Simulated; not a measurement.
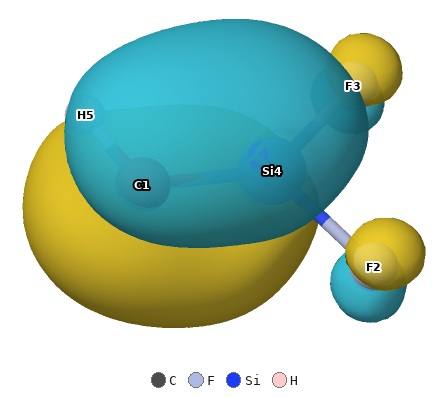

Figure. CHF$_{2}$Si (charge −1). The HOMO at ±0.08 Å⁻³ᐟ² (yellow and cyan are the two phases), seen at a tilt.

Geometry: B3LYP-D3(BJ)/def2-SVPD.

The calculation used isolated molecule in a Gaussian basis; Kohn-Sham density functional theory, functional PBE0.

```yaml
atoms:
  - { symbol: C, position_ang: [-0.2147, 1.0436, 0.8253] }
  - { symbol: F, position_ang: [-0.2434, -1.6416, -0.3728] }
  - { symbol: F, position_ang: [-0.1357, 0.0103, -2.2177] }
  - { symbol: Si, position_ang: [-0.1947, 0.0253, -0.5235] }
  - { symbol: H, position_ang: [-0.1774, 2.1178, 0.5617] }
```

Describe this orbital and give its energy.

It lies mainly on C1 (about 50 %) and Si4 (about 40 %); it changes sign across the molecular plane (π type); π-bonding across C1–Si4. Its energy is −0.57 eV.

Time and hardware: the run behind this (5 atoms in its input) needed 5.4 s of wall time on one thread of Arm Neoverse V1. The host was shared, so the time is rough. The program was a development build.
